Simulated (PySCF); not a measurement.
**Run report: Sr2O, frequency calculation**

The run: frequency calculation of Sr2O, multiplicity 3. Method and program: UKS-based B3LYP, O def2-TZVP, Sr def2-TZVP with ECP28; non-relativistic Hamiltonian with a scalar-relativistic core potential; density fitting (PySCF 2.14.0).

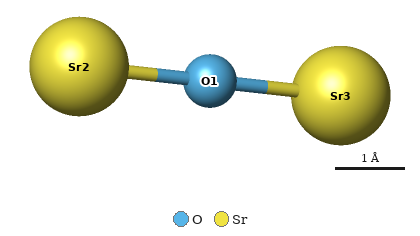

**Figure 1.** The input geometry (ball-and-stick view, seen at a tilt; atoms are numbered from 1 in the order of the input). Sticks mark near contacts. Bond lengths as drawn: O–Sr 2.13 Å.

Key numbers

| quantity | value |
| --- | --- |
| outcome | converged |
| total energy | −136.758960 hartree |
| ⟨S²⟩ | 2.000 |
| zero-point energy | 0.002400 hartree |
| dipole moment | 0.00 D |
| wavenumbers, lowest and highest | 83 and 672 cm⁻¹ |
| hardware | 4 threads of Intel Xeon @ 2.50GHz (Skylake/Cascade Lake), 189 GiB of memory available, shared host |
| wall time | 36 s (CPU time 2.1 min) |
| peak memory | 0.85 GiB |

Input
```python
from pyscf import gto, scf, dft
mol = gto.M(atom='''
O     -0.000000     0.000000     0.000000
Sr     2.128822    -0.000000     0.000000
Sr    -2.128822     0.000000     0.000000''',
    basis={'O': 'def2-TZVP', 'Sr': 'def2-TZVP'},
    ecp={'Sr': 'def2-TZVP'},
    charge=0, spin=2)
mf = dft.UKS(mol, xc='B3LYP')
mf.grids.atom_grid = (75, 302)
aux = {'O': 'def2-universal-JKFIT', 'Sr': 'def2-universal-JKFIT'}
mf = mf.density_fit(auxbasis=aux)
mf.conv_tol = 1e-09
mf.diis_space = 10
mf.max_cycle = 60
mf.verbose = 4
mf.kernel()
```

The script is an equivalent of the set-up of the self-consistent field. The run itself was carried out by a driver, which started from the orbitals of the step before it where there was one and computed the further properties.

Launch command:
```bash
OMP_NUM_THREADS=4 python axn.py task.json out
```

What the program printed
```
init E= -136.758960037492
  alpha nocc = 15  HOMO = -0.114177648129552  LUMO = -0.0137326999546047
  beta  nocc = 13  HOMO = -0.228690594833269  LUMO = -0.073258825032145
  HOMO = -0.11417764813  LUMO = -0.0732588250321  gap/eV = 1.11346
cycle= 1 E= -136.758960037476  delta_E= 1.55e-11  |g|= 6.7e-06  |ddm|= 6.69e-06
  alpha nocc = 15  HOMO = -0.114177580921424  LUMO = -0.013732604036364
  beta  nocc = 13  HOMO = -0.228686656066328  LUMO = -0.0732587067634166
  HOMO = -0.114177580921  LUMO = -0.0732587067634  gap/eV = 1.11346
Extra cycle  E= -136.758960037349  delta_E= 1.27e-10  |g|= 1.93e-05  |ddm|= 1.38e-05
converged SCF energy = -136.758960037349  <S^2> = 2.0002285  2S+1 = 3.0001524
```

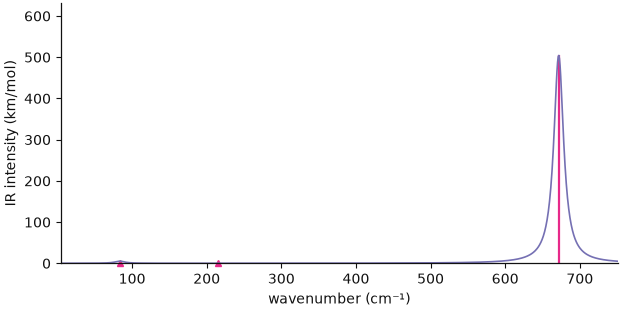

**Figure 2.** Harmonic infrared spectrum, unscaled: sticks (degenerate modes added up, dark ones marked on the axis) with a Lorentzian envelope of 16 cm⁻¹ full width, scaled to the tallest stick. 4 modes from 83 to 672 cm⁻¹, none imaginary. The strongest line is at 672 cm⁻¹ (504 km/mol). All modes, in cm⁻¹ (km/mol): 83 (2.6), 83 (2.6), 215 (0.0), 672 (504).

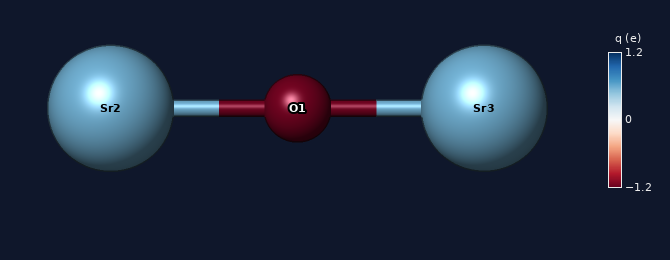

**Figure 3.** Mulliken charges, as the colour of each atom (ball-and-stick view, seen on its broad side; atoms are numbered from 1 in the order of the input). By element: O −1.15 and Sr +0.58 e.
